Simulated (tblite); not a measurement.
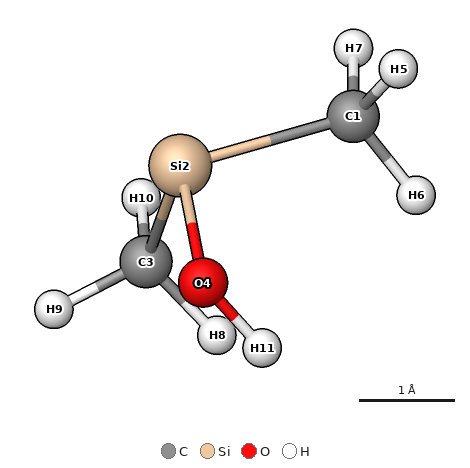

The input geometry (ball-and-stick view, seen at a tilt; atoms are numbered from 1 in the order of the input). Bond lengths as drawn: C–H 1.09 to 1.10 Å, C–Si 1.94 Å, H–O 0.96 Å and O–Si 1.70 Å.

## C$_{2}$H$_{7}$OSi (charge −1): energy and gradient calculation

C$_{2}$H$_{7}$OSi, charge −1, computed with GFN1-xTB, R-SCC (tblite 0.8.0).

The geometry comes from this level: GFN2-xTB.

The input (job.py):
```python
import json
import numpy as np
from ase import Atoms
from ase.units import Bohr
from tblite.ase import TBLite
from ase.units import kJ, mol as mol_
from ase.units import Debye

system = Atoms(["C", "Si", "C", "O", "H", "H", "H", "H", "H", "H", "H"], positions=Bohr * np.array([
    [-1.721144, 2.033137, -1.059135],
    [0.916952, -0.403079, -1.812890],
    [2.307129, -0.645360, 1.573745],
    [-0.740621, -3.144750, -2.067701],
    [-2.952867, 2.312628, -2.695751],
    [-2.951620, 1.527655, 0.541501],
    [-0.891119, 3.874128, -0.622136],
    [0.917046, -1.059532, 3.066780],
    [3.749840, -2.122503, 1.670669],
    [3.238386, 1.125162, 2.092040],
    [-1.871982, -3.497486, -0.687123],
]))
start = system.get_positions()

system.calc = TBLite(method="GFN1-xTB", charge=-1, verbosity=0)
print(f"E: {system.get_potential_energy() / (kJ / mol_):.6f} kJ/mol")
print(f"Dipole: {np.linalg.norm(system.get_dipole_moment()) / Debye:.4f} D")
print("Charges:", np.round(system.get_charges(), 4))
print("Forces (eV/angstrom):")
for a, F in zip(system, system.get_forces()):
    print(f"{a.symbol:<2} {F[0]:11.6f} {F[1]:11.6f} {F[2]:11.6f}")
json.dump(dict(energy=system.get_potential_energy(), forces=system.get_forces().tolist(), dipole=system.get_dipole_moment().tolist(), charges=system.get_charges().tolist(),
               symbols=system.get_chemical_symbols(), start=start.tolist(), final=system.positions.tolist()), open("results.json", "w"))
```

Machine: 1 thread of Intel Xeon @ 2.50GHz (Skylake/Cascade Lake), 64 GiB of memory available, shared host.

Launch command:
```bash
python job.py
```

What the program printed:
```
E: -38776.501826 kJ/mol
Dipole: 7.9144 D
Charges: [-0.136  -0.4132 -0.1359 -0.5286 -0.0167 -0.0146 -0.0167 -0.0147 -0.0168
 -0.0166  0.3098]
Forces (eV/angstrom):
C    -0.138345    0.101359    0.123855
Si    0.241362   -0.414308   -0.799465
C    -0.004723    0.019912    0.211564
O    -0.172173    0.291420    0.566439
H    -0.097753    0.082659   -0.003560
H     0.020621   -0.001486   -0.031577
H    -0.102727    0.161054    0.033180
H     0.025076    0.000110   -0.036832
H     0.068475   -0.032196    0.109780
H     0.095069    0.023175    0.164885
H     0.065118   -0.231700   -0.338269
```

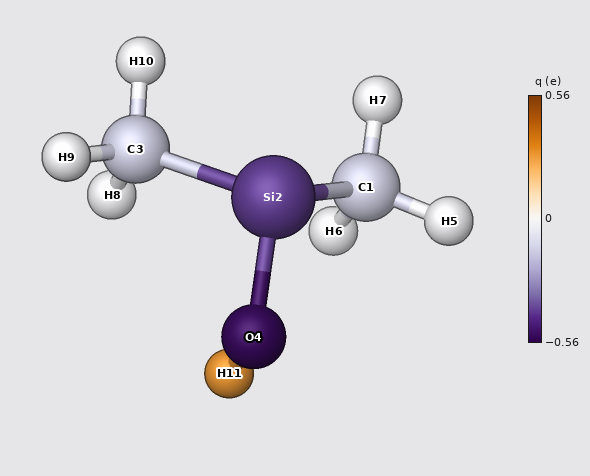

Mulliken charges, as the colour of each atom (ball-and-stick view, seen at a tilt; atoms are numbered from 1 in the order of the input). By element: C −0.14, Si −0.41, O −0.53 and H −0.02 to +0.31 e.

Key numbers:

```csv
quantity,value
outcome,converged
total energy,−14.769189 hartree
largest force,0.932 eV/Å
peak memory,0.11 GiB
```

Run time: the tblite run behind this (11 atoms in its input) took 0.18 s of wall time on one thread of Intel Xeon Platinum 8259CL (Skylake/Cascade Lake). The machine was shared with other jobs, which can slow a run.
